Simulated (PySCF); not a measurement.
# C5H9FSi2: what the fields show

The calculation's input:

```
{"job": {"kind": "nmr", "xc": "PBE0", "basis": "pcSseg-1"}, "charge": 0, "multiplicity": 1}
C      3.017631    -0.794516    -1.926727
C      2.175116    -0.785620    -1.069086
Si     0.885188    -0.750891     0.257761
C     -0.836898    -1.268555    -0.398919
Si    -2.021949     0.183753    -0.054152
C     -0.911281     1.175579     1.168235
F     -1.288355     2.518822     1.214659
C      0.549397     1.058155     0.755993
H      3.753453    -0.800104    -2.679172
H      1.326070    -1.579937     1.389768
H     -1.178829    -2.175158     0.095643
H     -0.803812    -1.504052    -1.459958
H     -2.279368     0.999642    -1.241040
H     -3.272538    -0.212870     0.597579
H     -1.039234     0.818994     2.198387
H      1.208034     1.419976     1.546119
H      0.710377     1.708812    -0.106075
```

Run with:

```sh
OMP_NUM_THREADS=1 python probes_run.py task.json out
```

Geometry: GFN2-xTB.

Computed with PBE0/pcSseg-1, SCF density, gas phase, non-relativistic in PySCF 2.14.0.

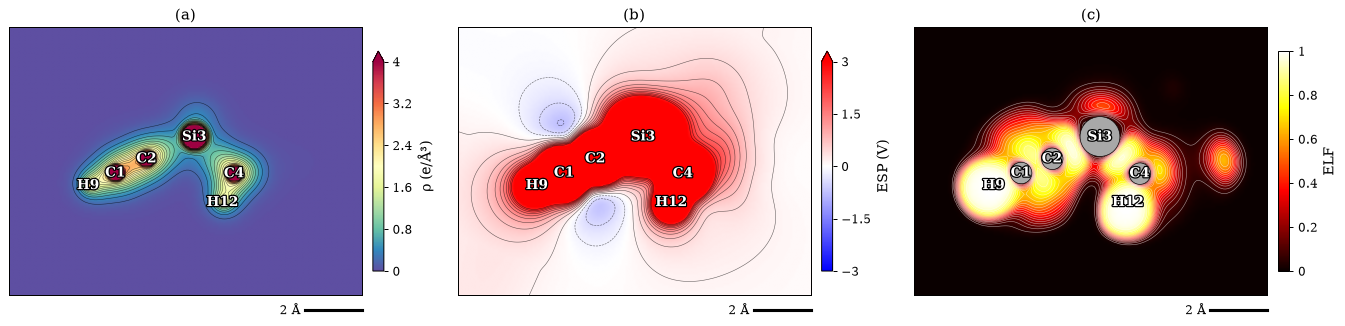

Figure 1. (a) electron density; (b) electrostatic potential; (c) electron localisation function on the plane of atoms Si3, C4 and H12. Grey discs cover the atomic cores in the ELF map.

Read the bonding off the picture.

The plane passes through C, Si and H nuclei. C–C (1.20 Å): ρ at the midpoint is about 2.8 e/Å³; the ELF peaks at about 0.85 between the atoms; a multiple bond. C–Si (1.85 Å): ρ is about 0.92 e/Å³ halfway; the ELF peaks at about 0.95 between the atoms (a covalent bond). C–H (1.05 Å): ρ is about 2.1 e/Å³ halfway; the ELF climbs to about 1 towards the hydrogen, as it does in any bond to H (a covalent bond by its length). C–Si (1.91 Å): the density is about 0.89 e/Å³ at the midpoint; the ELF peaks at about 0.95 between the atoms (localised, covalent bonding). In this plane, outside the dense part of the molecule, the potential is most negative (−0.7 V) near C1.

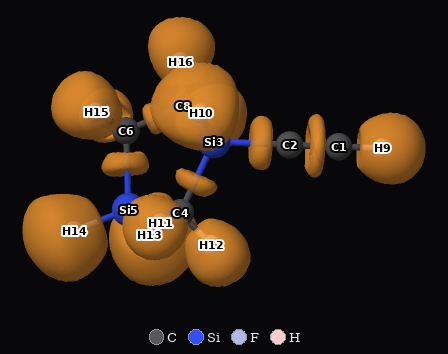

Figure 2. Isosurface of the electron localisation function at 0.85 (orange), seen at a tilt. Only the valence region is drawn (cores and ρ < 0.01 e/Å³ removed).

Where are the electrons localised?

The surface consists of two regions between bonded C–C atoms (shared pairs), five regions between bonded C–Si atoms (shared pairs), nine regions around hydrogen nuclei and one region wrapped around F (its lone pairs, merged into a ring or cap). Profiles from the grid: C–F (1.40 Å): the ELF peaks at about 0.85 between the atoms: a shared but strongly polarised pair.

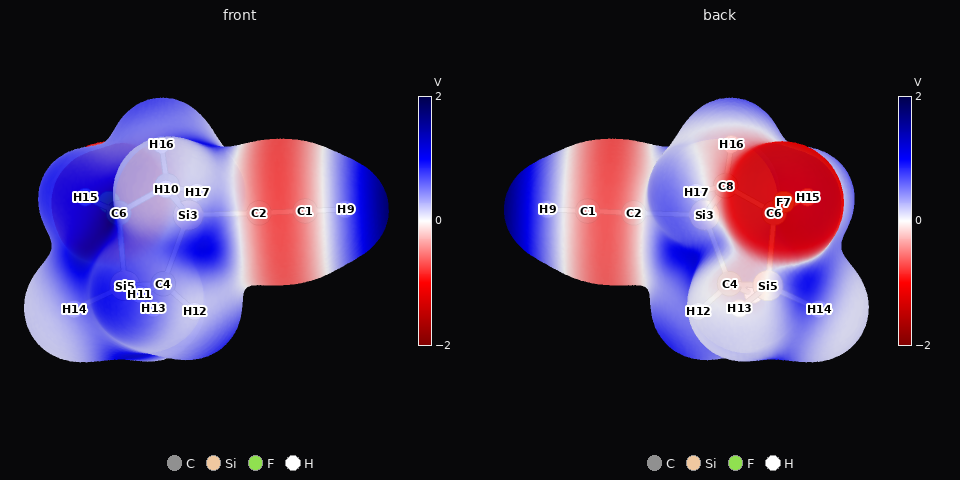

Figure 3. The molecular electrostatic potential painted on the density surface at 0.002 e/bohr³, seen from the front and from behind; red is negative and blue positive.

Describe the electrostatic potential map.

The most negative region (about −1.2 V, or −28 kcal/mol for a unit charge) lies over F7, the most positive (about +1.7 V, or +39 kcal/mol for a unit charge) over Si3 and H9.

The PBE0/pcSseg-1 NMR shielding run behind this (17 atoms in its input) took 75 s on one thread of Arm Neoverse N1, with a peak memory of 0.86 GiB. The host was shared with other jobs, which can slow a run.
